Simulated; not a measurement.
# Converging the field response of a BaO (001) film, part 3 of 3

Which settings does the induced dipole of a BaO (001) film need, and which can be cut?

Plane-wave DFT, PBE, built-in PAW (the session's first sound run).

So far, equivalent conductor thickness p/(ε₀AE) (Å): step 2 (run, setting first choice, PBE) 11.5; step 16 (run, box 29.1 Å (run 8), PBE) 11.4; step 17 (single point, box 29.1 Å (run 4), PBE) 11.5; step 18 (run, box 29.1 Å (run 9), PBE) 11.5; step 19 (LDA) 11.4.

### Step 20. Run, box 29.1 Å (run 11)

This step: plane-wave DFT, PBE, norm-conserving.

File input.yaml:

```yaml
crystal:
  lattice:
    - [3.91737157, 0.0, 0.0]
    - [0.0, 3.91737157, 0.0]
    - [0.0, 0.0, 29.08]
  atoms:
    - { symbol: Ba, position: [0.5, 0.5, 0.3094910591] }
    - { symbol: O, position: [0.0, 0.0, 0.3094910591] }
    - { symbol: Ba, position: [0.0, 0.0, 0.4047455296] }
    - { symbol: O, position: [0.5, 0.5, 0.4047455296] }
    - { symbol: Ba, position: [0.5, 0.5, 0.5] }
    - { symbol: O, position: [0.0, 0.0, 0.5] }
    - { symbol: Ba, position: [0.0, 0.0, 0.5952544704] }
    - { symbol: O, position: [0.5, 0.5, 0.5952544704] }
    - { symbol: Ba, position: [0.5, 0.5, 0.6905089409] }
    - { symbol: O, position: [0.0, 0.0, 0.6905089409] }
kpoints:
  mp_grid: { grid: [8, 8, 1] }
hamiltonian:
  xc: pbe
  pseudopotentials: { kind: nc }
scf:
  occupations: { method: fixed }
  convergence: { dr2_threshold: 1.0e-10 }
efield:
  axis: 3
  dipole_correction: true
  ramp_position: 0.97
  ramp_width: 0.06
  amplitude: 0.1
output:
  write_potential: true
  write_density: true
  volumetric_format: npy
```

On the command line:

```bash
$ dft run input.yaml --threads 4 --pin off --max-ram 6144MiB --backend cpu --events-out ev --progress --plain --runs-dir out
```

Numbers of over 12 decimals in the logs are rounded to 6 here.

The log of the run:

```text
[...]
Crystal: 10 atoms, lattice volume = 446.256 Å³
Basis set: ecut = 1240 eV, 44303 PW (Γ)
Bands: 50, of which v1, the nominal top of the filled ones, is band 40 counted from 1 (39 counted from 0)
Symmetry: 8 space group operations
k-points: 15 of 64
[...]
k-point 0: bands = [... 36 lower, 2.1452, 2.2094, 2.3875, 2.3875, 4.3855, 4.5052, 4.7990, 5.0572, ... 6 higher]
  k-point 1: bands = [... 36 lower, 1.9762, 2.1267, 2.1792, 2.2180, 4.6671, 4.7536, 5.1483, 5.2290, ... 6 higher]
  k-point 2: bands = [... 36 lower, 1.6378, 1.7232, 1.8377, 2.0690, 5.1046, 5.6664, 5.7266, 6.0549, ... 6 higher]
  k-point 14: bands = [... 36 lower, 2.3289, 2.3289, 2.5688, 2.5688, 4.5740, 4.5740, 5.4095, 5.4095, ... 6 higher]
[key lines of the parts left out:]
SCF converged after 16 iterations
Free energy (F): -6141.015545 eV
Fermi energy:    2.568751 eV
Dipole field:    D = 0.039444 V/Å  (p = 0.097275 e·Å, saw-weighted, corrected)
```

Run time: 57 s. Hardware: 4 threads of Intel Xeon Platinum 8488C (Sapphire Rapids), shared host; peak memory 3.4 GiB; 3.8 min of CPU time.

The dipole corresponds to a conductor 11.470 Å thick, -0.06 % from the first choice, at 5.7 times its CPU time.

### Step 21. Single point, box 29.1 Å (run 5)

This step: plane-wave DFT, PBE, JTH PAW.

input.yaml: that of step 20 with these lines changed.

```diff
@@ -20,3 +20,3 @@
   xc: pbe
-  pseudopotentials: { kind: nc }
+  pseudopotentials: { kind: paw, source: jth }
 scf:
```

The log of the run:

```text
[...]
k-point 0: bands = [... 36 lower, 2.2571, 2.2571, 2.4941, 2.4941, 4.3587, 4.5356, 4.7940, 5.0773, ... 6 higher]
  k-point 1: bands = [... 36 lower, 2.0739, 2.1958, 2.2376, 2.3105, 4.6981, 4.7490, 5.1657, 5.2503, ... 6 higher]
  k-point 2: bands = [... 36 lower, 1.6952, 1.7657, 1.9031, 2.1088, 5.1362, 5.6896, 5.7654, 6.1156, ... 6 higher]
  k-point 14: bands = [... 36 lower, 2.3831, 2.3831, 2.6177, 2.6177, 4.5544, 4.5544, 5.4200, 5.4200, ... 6 higher]
[key lines of the parts left out:]
SCF converged after 16 iterations
Free energy (F): -32520.969243 eV
Fermi energy:    2.617706 eV
Dipole field:    D = 0.039798 V/Å  (p = 0.098148 e·Å, saw-weighted, corrected)
```

The job ended after 57 s (4 threads; peak memory 4.2 GiB).

The dipole corresponds to a conductor 11.573 Å thick, +0.84 % from the first choice, at 5.7 times its CPU time.

### Step 22. The series together

Times are for 4 threads of Intel Xeon Platinum 8488C (Sapphire Rapids), shared host. The series side by side:

| no. | setting | equivalent conductor thickness p/(ε₀AE) (Å) | time | memory (GiB) |
| --- | --- | --- | --- | --- |
| 1 | first choice | 11.48 | 11 s | 1.00 |
| 2 | cutoff 250 eV | 11.51 | 4.5 s | 0.65 |
| 3 | cutoff 330 eV | 11.48 | 6.6 s | 0.79 |
| 4 | cutoff 600 eV | 11.48 | 17 s | 1.5 |
| 5 | mesh 1x1 | 13.64 | 1 s | 0.46 |
| 6 | mesh 2x2 | 11.69 | 1.9 s | 0.72 |
| 7 | mesh 4x4 | 11.48 | 3.8 s | 0.77 |
| 8 | mesh 16x16 | 11.48 | 31 s | 1.5 |
| 9 | vacuum 10 Å | 11.42 | 6.8 s | 0.80 |
| 10 | vacuum 14 Å | 11.47 | 8.6 s | 0.9 |
| 11 | vacuum 26 Å | 11.48 | 13 s | 1.2 |
| 12 | field 0.005 V/Å | 11.47 | 9.6 s | 0.99 |
| 13 | field 0.03 V/Å | 11.47 | 9.6 s | 1.00 |
| 14 | field 0.3 V/Å | 11.50 | 10 s | 0.99 |
| 15 | SCF threshold 1e-04 eV | 11.39 | 9 s | 0.99 |
| 16 | SCF threshold 1e-06 eV | 11.47 | 9.2 s | 1.0 |
| 17 | SCF threshold 1e-08 eV | 11.48 | 9.4 s | 0.99 |
| 18 | LDA, built-in PAW (420 eV) | 11.45 | 9.6 s | 0.99 |
| 19 | PBE, norm-conserving (1240 eV) | 11.47 | 57 s | 3.4 |
| 20 | PBE, JTH PAW (1380 eV) | 11.57 | 57 s | 4.2 |

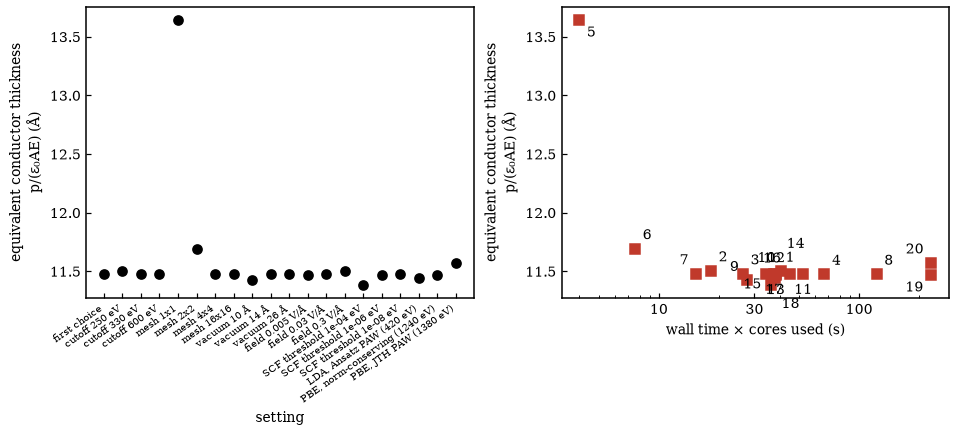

The series as plots; the last panel sets the first result against cost, with the runs numbered as in the table.

### Step 23. Summary of results

| Property | Result |
| --- | --- |
| equivalent conductor thickness, first choice | 11.48 Å |
| equivalent conductor thickness, cutoff 600 eV | 11.48 Å |
| equivalent conductor thickness, mesh 1x1 | 13.64 Å |
| equivalent conductor thickness, mesh 2x2 | 11.69 Å |
| equivalent conductor thickness, vacuum 26 Å | 11.48 Å |
| equivalent conductor thickness, LDA, built-in PAW (420 eV) | 11.45 Å |

The first choice gives 11.48 Å. Numerical settings off by more than 1 % against it: mesh 1x1 (+18.9 %) and mesh 2x2 (+1.9 %). The cheapest single change that stays within 0.5 % is mesh 4x4, at 36 % of the CPU time. Functionals and files move it by -0.3 % (LDA, built-in PAW (420 eV)), -0.1 % (PBE, norm-conserving (1240 eV)) and +0.8 % (PBE, JTH PAW (1380 eV)). The film is symmetric and its atoms are held, so the dipole is the electronic response to the field alone. Times of a few seconds on a shared host rank the settings only roughly. In 1 run of the series (vacuum 10 Å) the program warns that electrons reach the sawtooth's ramp, which makes dipole and work function less sure.

[Logs are printed without paths, hosts, clocks, repeated set-up lines and the standing remarks that a program may print on its own settings, such as how far it seeks lower states.]

[Hosts, paths, dates, database ids (printed as entryN), source tags and the programs' standing remarks are cut or masked in the printed files.]

[Maps of the electrostatic potential energy from the program leave out the sawtooth potential of an applied field or a dipole correction, so their vacuum need not be flat; planar profiles and work functions include it.]
